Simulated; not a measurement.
# ZnO4: what a guessed cell relaxes into

Where does this trial cell of ZnO4 go when cell and atoms are let free?

Program: an electronic-structure code. Level of theory: DFT PBE, scalar-relativistic, plane waves, PAW. These are calculated values, not measurements.

### 1 The starting structure

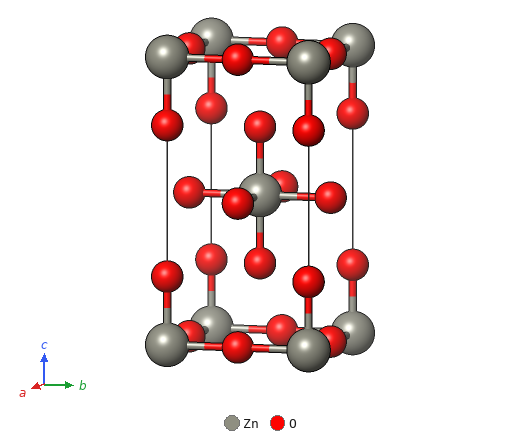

The starting structure, seen slightly off an axis (zinc grey, oxygen red). Atoms on the faces are drawn again on the opposite ones. The cell drawn here is the conventional one.

As a file:

```cif
data_structure
_symmetry_space_group_name_H-M 'P 1'
_symmetry_Int_Tables_number 1
_cell_length_a 4.3100
_cell_length_b 4.3100
_cell_length_c 4.3100
_cell_angle_alpha 131.085
_cell_angle_beta 131.085
_cell_angle_gamma 71.679
_cell_volume 44.50
loop_
_atom_site_label
_atom_site_type_symbol
_atom_site_fract_x
_atom_site_fract_y
_atom_site_fract_z
_atom_site_occupancy
Zn1 Zn 0.00000 0.00000 0.00000 1
O1 O 0.23700 0.23700 0.00000 1
O2 O 0.76300 0.76300 0.00000 1
O3 O 0.50000 0.00000 0.50000 1
O4 O 0.00000 0.50000 0.50000 1
```

Recipe of the guess: species swapped into a database cell of SnF4 (I4/mmm, No. 139), with Zn on the Sn sites and O on the F sites. The dimensions are guesses.

### 2 A first look at the guess

input.yaml reads:

```yaml
crystal:
  lattice:
    - [-1.78442233, 1.78442233, 3.49394273]
    - [1.78442233, -1.78442233, 3.49394273]
    - [1.78442233, 1.78442233, -3.49394273]
  atoms:
    - { symbol: Zn, position: [0.0, 0.0, 0.0] }
    - { symbol: O, position: [0.237, 0.237, 0.0] }
    - { symbol: O, position: [0.763, 0.763, 0.0] }
    - { symbol: O, position: [0.5, 0.0, 0.5] }
    - { symbol: O, position: [0.0, 0.5, 0.5] }
basis:
  ecutwfc: 420
kpoints:
  mp_grid: { grid: [6, 6, 6] }
hamiltonian:
  xc: pbe
scf:
  occupations: { method: gaussian, width: 0.1 }
  lower_state_search: "off"
output:
  forces: true
  stress: true
  eigenvalues: true
```

Command:

```
dft run input.yaml --threads 1 --pin off --max-ram 2560MiB --backend cpu --events-out ev --progress --plain --runs-dir out
```

What it wrote (excerpt; [...] marks lines left out):

```text
Warning: RAYON_NUM_THREADS=1 ignored (pool sized by the plan → 1); use --threads N
[...]
Pseudopotentials: kind: paw
Pseudopotential: Zn, paw, valence charge 12, recommended cutoff 420 eV (normal), Zn.paw
Pseudopotential: O, paw, valence charge 6, recommended cutoff 420 eV (normal), O.paw
Functional definition: PBE
[...]
Crystal: 5 atoms, lattice volume = 44.501 Å³
Basis set: ecut = 420 eV, 867 PW (Γ), exchange–correlation on 60×60×60 points (8 copies of the dense FFT grid, shifted against one another)
Bands: 23, of which v1, the nominal top of the filled ones, is band 18 counted from 1 (17 counted from 0)
Symmetry: 16 space group operations
Space group: I4/mmm (ITA 139), of the structure as read, at distance tolerance 3.5e-5 Å
[...]
SCF converged after 9 iterations
Free energy (F): -5571.151022 eV
[...]
E sigma→0 (E₀):  -5571.131960 eV
Entropy (-TS):   -0.038124 eV (-7.625 meV/atom)
Fermi energy:    6.009221 eV
[...]
--- Forces (eV/Å), atoms counted from 1 ---
  atom   1  Zn    -0.00000000     0.00000000     0.00000000
  atom   2  O     -0.00000000    -0.00000000     4.64969791
  atom   3  O     -0.00000000     0.00000000    -4.64969791
  atom   4  O     -0.00000000     0.00000000     0.00000000
  atom   5  O      0.00000000    -0.00000000    -0.00000000
[...]
--- Stress (GPa, compression-positive) ---
       38.769175       0.000000      -0.000000
        0.000000      38.769175       0.000000
       -0.000000       0.000000      63.663432
  P = ⅓ Tr σ = 47.0673 GPa (470.673 kbar)
--- Band table (eV; the first three rows and the last of 30) ---
[... band rows left out ...]
[...]
```

It took 5.5 s on 1 thread of AMD EPYC (Zen 3), shared host; peak memory 0.34 GiB.

The probe gives pressure 47.1 GPa, largest force 4.65 eV/Å, gap on this mesh none (metal). A cheap, loose relaxation comes first.

### 3 Spin check on a coarse mesh

input.yaml reads:

```yaml
crystal:
  lattice:
    - [-1.78442233, 1.78442233, 3.49394273]
    - [1.78442233, -1.78442233, 3.49394273]
    - [1.78442233, 1.78442233, -3.49394273]
  atoms:
    - { symbol: Zn, position: [0.0, 0.0, 0.0] }
    - { symbol: O, position: [0.237, 0.237, 0.0], spin: 1.0 }
    - { symbol: O, position: [0.763, 0.763, 0.0], spin: 1.0 }
    - { symbol: O, position: [0.5, 0.0, 0.5], spin: 1.0 }
    - { symbol: O, position: [0.0, 0.5, 0.5], spin: 1.0 }
basis:
  ecutwfc: 420
kpoints:
  mp_grid: { grid: [6, 6, 6] }
hamiltonian:
  xc: pbe
scf:
  occupations: { method: gaussian, width: 0.1 }
  lower_state_search: "off"
output:
  forces: true
  stress: true
  eigenvalues: true
  populations: true
magnetization:
  spin_polarized: true
```

Command:

```
dft run input.yaml --threads 1 --pin off --max-ram 2560MiB --backend cpu --events-out ev --progress --plain --runs-dir out
```

What it wrote (excerpt; [...] marks lines left out):

```text
[...]
SCF converged after 16 iterations
Magnetization: 4.0034 μB (20.0017 up, 15.9983 down)
Absolute magnetization: 4.0402 μB (∫|ρ↑−ρ↓|, with the PAW one-centre terms)
Spin contamination: 0.0291 ħ² per cell (⟨S²⟩ above its minimum at these occupations)
[...]
       -0.000000      44.459451       0.000000
       -0.000000       0.000000      73.957492
  P = ⅓ Tr σ = 54.2921 GPa (542.921 kbar)
--- Band table (eV; the first three rows and the last of 60) ---
[... band rows left out ...]
[...]
--- Löwdin populations: 5 sites ---
  site symbol       q [e]    m [muB]
     0     Zn      9.9948     0.0205
     1      O      6.3633     1.1601
     2      O      6.3633     1.1601
     3      O      6.5625     0.8399
     4      O      6.5625     0.8399
  spilling = 0.004268 (of n_electrons = 36.000000)
```

Wall time 14 s (1 thread of AMD EPYC (Zen 3), shared host); peak memory 0.37 GiB.

Per atom:

```
atom  moment in the atom's sphere (μB)  Löwdin electrons
 Zn1                              0.06              9.99
  O2                              0.93              6.36
  O3                              0.93              6.36
  O4                              0.71              6.56
  O5                              0.71              6.56
```

The Löwdin counts miss 0.15 of the 36 electrons, which the atomic orbitals do not span, so they are no charges.

The same cell is solved with trial moments on O. The largest site moment that stays is 0.93 μB and the cell's total 4.00 μB. The workflow keeps spin only above 0.25 μB on a site, so spin is kept from here on.

(Part 1 of 4 ends here.)
